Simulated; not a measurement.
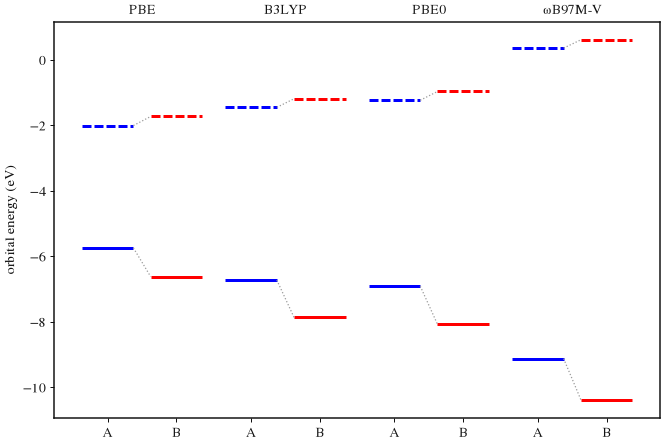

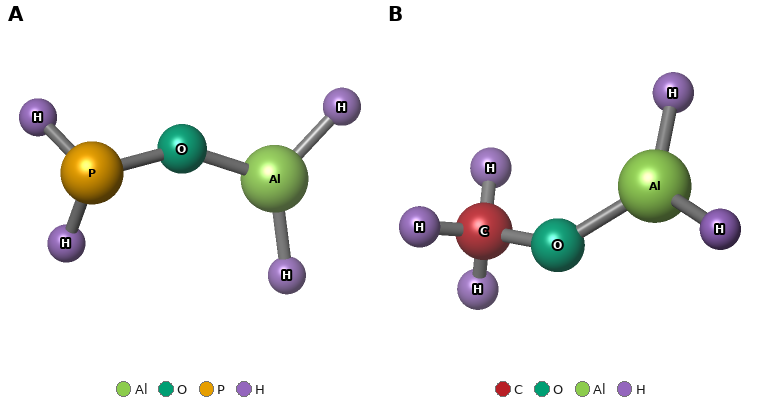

One change: A, AlPH₄O (SMILES [AlH2][O]P), becomes B, CH₅AlO (SMILES C[O][AlH2]). PH₂ on O is replaced by CH₃. HOMO (solid) and LUMO (dashed) computed in def2-TZVPP at PBE0-D4/def2-TZVP geometries, both minima by their frequencies, gas phase. Empty levels above zero depend strongly on the basis.

What does the change do to HOMO and LUMO?

Answer. PBE: the HOMO falls by 0.88 eV, the LUMO rises by 0.28 eV, and the separation goes from 3.74 to 4.89 eV. B3LYP: the HOMO falls by 1.14 eV, the LUMO rises by 0.26 eV, and the separation goes from 5.28 to 6.68 eV. PBE0: the HOMO falls by 1.16 eV, the LUMO rises by 0.27 eV, and the separation goes from 5.68 to 7.11 eV. ωB97M-V: the HOMO falls by 1.26 eV, the LUMO rises by 0.25 eV, and the separation goes from 9.48 to 10.99 eV.

Do the functionals agree on the effect?

Answer. They agree on the direction for both levels; the HOMO shift lies between −1.26 and −0.88 eV and the LUMO shift between 0.25 and 0.28 eV, while the separations themselves differ by up to 6.1 eV between functionals.
